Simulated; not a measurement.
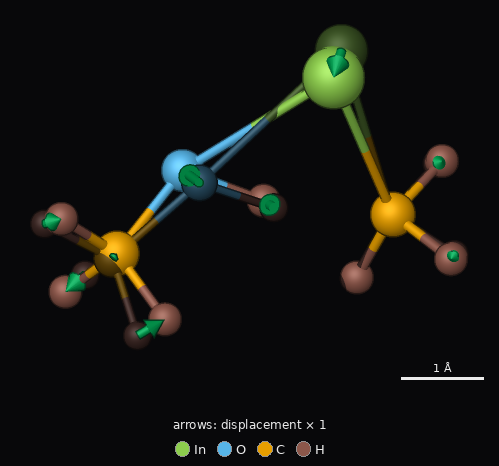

A constrained relaxation of C₂H₇InO. The starting structure is drawn faded, the final one solid; green arrows show the displacements, at their true length. The two geometries are superimposed by the best rigid fit.

A ball-and-stick model, seen at a tilt.

The reaction that was planned forms O2–H4 and breaks In1–O2, In1–H4 (atoms numbered from 1 in input order).

These are results of RKS PBE0-D4/def2-SVP, not measurements. Settings: held fixed: the distance between atoms 2 (O) and 4 (H), the distance between atoms 1 (In) and 2 (O), the distance between atoms 1 (In) and 4 (H), counting from 1; force threshold 0.04 eV/Å; at most 150 steps.

### Atoms of which element are displaced furthest, and by how much?

Oxygen: up to 0.62 Å, against 0.45 Å for indium.

### What happened in the run?

The largest move after the best rigid fit is that of the O atom, 0.62 Å. Largest moves by element: O 0.62 Å, In 0.45 Å, H 0.40 Å, C 0.08 Å. Some distances before and after: C–In 2.518 → 2.459 Å, C–H 1.097 → 1.109 Å, C–O 1.403 → 1.398 Å. Bond angles that change, for instance: In–O–C 176.6° → 129.4°, In–C–H 93.6° → 99.2°, In–C–H 102.5° → 97.3°. Among other motions, groups turn about C–In by about 20°. After 11 accepted moves (12 points after the start) the energy has fallen by 9.30 kJ/mol. The largest force component left free by the constraints goes from 0.7 to 0.022 eV/Å. The line search rejected the trial step at point 4 of the run, counted from 0. The forces were under the threshold at step 5 (counted from 0), but the run went on from there. Cost: 15 s on 8 threads of Arm Neoverse V1 (shared host).
